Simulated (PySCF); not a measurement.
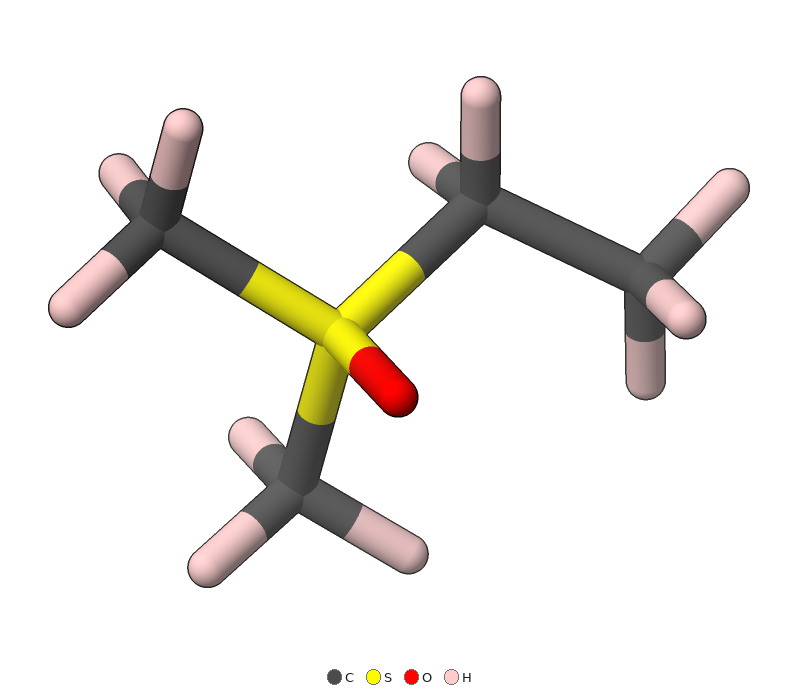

The species has charge +1 and is a spin singlet. Computed geometry: PBE0-D3(BJ)/def2-SVP optimisation. No frequency run is at hand to confirm it as a minimum.

Draw it as a skeletal formula.

SMILES: CC[S+](C)(C)=O

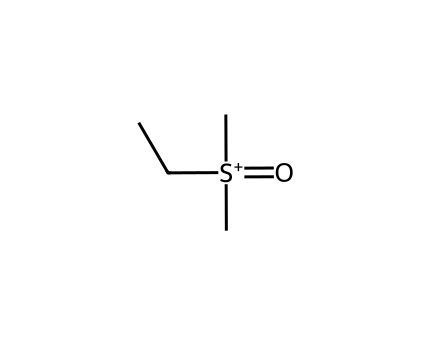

Cost: the PBE0-D3(BJ)/def2-SVP geometry optimisation behind this (17 atoms in its input) took 53 s (wall time) on one thread (processor not recorded).
